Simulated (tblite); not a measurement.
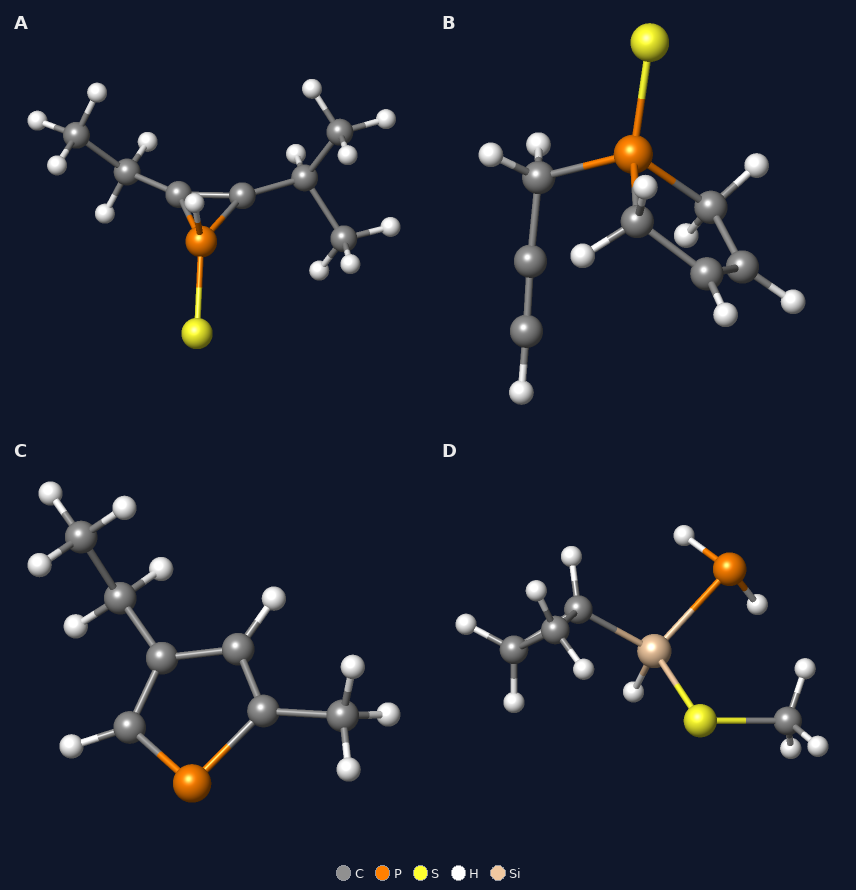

Simulated data, not a measurement (program: tblite).

```xyz
18
charge 0, multiplicity 1
C     2.0571    1.8536   -0.3598
C     1.9732    0.6759   -0.1588
C     1.8070   -0.7337    0.0778
P     0.0132   -1.2206    0.0377
S    -0.3042   -3.1086    0.3322
C    -0.8485   -0.0285    1.1672
C    -1.7579    0.7411    0.2609
C    -1.6688    0.5244   -1.0400
C    -0.6670   -0.4789   -1.5200
H     2.1605    2.8826   -0.5343
H     2.1962   -1.0217    1.0608
H     2.3197   -1.3295   -0.6857
H    -0.1323    0.6294    1.6682
H    -1.4059   -0.5785    1.9312
H    -2.4542    1.4392    0.6989
H    -2.2863    1.0272   -1.7681
H     0.1235   -0.0077   -2.1113
H    -1.1341   -1.2593   -2.1277
```

### Which picture belongs to the input above?

B. The file holds C7H9PS, `C#CCP1(=S)CC=CC1`.

Timing: 4 timed runs behind this (inputs of 18 to 22 atoms) took 0.62 to 1.7 s of wall time each, on one thread of various Arm Neoverse processors. The hosts were shared with other jobs, which can slow a run.
